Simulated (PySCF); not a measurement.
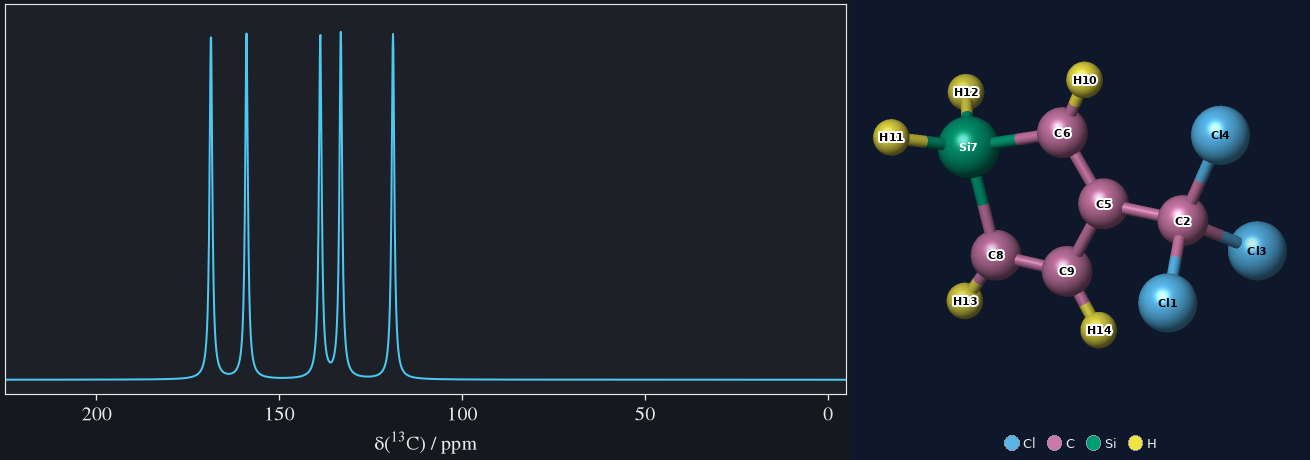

Spectrum and numbered structure of C₅H₅Cl₃Si, SMILES ClC(Cl)(Cl)C1=C[SiH2]C=C1. GIAO shifts, PBE0/pcSseg-1 (IEF-PCM acetonitrile) in PySCF 2.14.0, at a PBE0-D3(BJ)/def2-SVP geometry (no frequency check), against TMS for ¹³C computed at the same level. fully decoupled, line heights follow the number of nuclei, widths are arbitrary (no quadrupolar broadening); values of one conformer, averaged over methyl-type rotors and exact or near symmetry.

> Which ¹³C nuclei are the least shielded, and which the most?

Least shielded: C5 at 168.7 ppm. Most shielded: C2 at 118.9 ppm.

Cost: the PBE0/pcSseg-1 NMR shielding run behind this (14 atoms in its input) needed 26 s on one thread of Arm Neoverse V2, with a peak memory of 1.2 GiB. The host was shared with other jobs.
